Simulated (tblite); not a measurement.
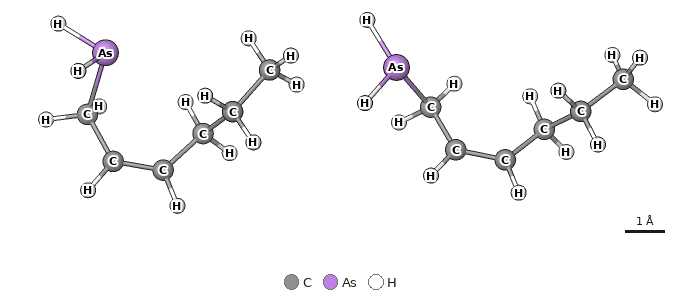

Two geometries of C6H13As, drawn at one scale. One is the start of a relaxation, the other its converged end. Style: ball-and-stick. Shown face on.

All numbers below come from GFN2-xTB geometry optimisation, gas phase in tblite 0.8.0. 

Q: Which one is relaxed?

A: The left one is the relaxed one. Over 172 geometry steps the energy falls by 148.4 kJ/mol. The largest move after the best rigid fit is that of an H atom, 1.63 Å. By element the largest moves are H 1.63 Å, As 1.38 Å, C 0.49 Å. Among the contacts that change: As–H 1.547 → 1.505 Å, C–H 1.133 → 1.091 Å, As–C 1.977 → 2.001 Å, C–C 1.471 → 1.493 Å. Bond angles that change, for instance: H–As–H 114.8° → 89.4°, C–As–H 114.1° → 94.1°, C–As–H 110.7° → 94.4°. Among other motions, groups turn about C–C by about 50°, C–C by about 25°. The run took 2.3 s on 1 thread of Arm Neoverse N1, on a shared host.
